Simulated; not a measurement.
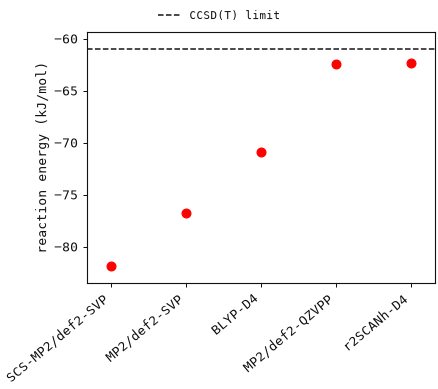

Electronic reaction energy of AlBSbH₅ ([BH2][AlH][SbH2]) + CH₄O (CO) → CH₆AlBO ([BH2][AlH][O]C) + SbH₃ ([SbH3]) (SMILES in brackets) at several levels (functionals in def2-TZVPP unless a basis is named), isolated molecules at PBE0-D4 triple-zeta geometries, minima by their frequencies, no zero-point or thermal terms. The line is frozen-core CCSD(T) at the basis limit (MP2 extrapolated from triple and quadruple zeta, plus CCSD(T) less MP2 in a smaller set). The distance of SCS-MP2/def2-SVP, MP2/def2-SVP and MP2/def2-QZVPP to the limit includes basis error. Core potentials past Kr. The limit lies 7.4 kJ/mol from CCSD(T)/def2-TZVPP, so the line itself is uncertain by a part of that.

What range do the values span, the line included?

Answer. From −81.9 kJ/mol (SCS-MP2/def2-SVP) to −61.0 kJ/mol (CCSD(T) limit).

Give the values.

Answer.
| level | kJ/mol | less CCSD(T) limit |
| --- | --- | --- |
| SCS-MP2/def2-SVP | −81.9 | −20.9 |
| MP2/def2-SVP | −76.8 | −15.8 |
| BLYP-D4 | −70.9 | −9.9 |
| MP2/def2-QZVPP | −62.5 | −1.5 |
| r2SCANh-D4 | −62.4 | −1.4 |
| CCSD(T) limit | −61.0 | 0.0 |

Known limits of this run: outer-core shells are correlated without core-valence functions, which makes the correlated values less sure; spin-orbit coupling is left out, and with Sb it can shift these values; one conformer of each flexible molecule.
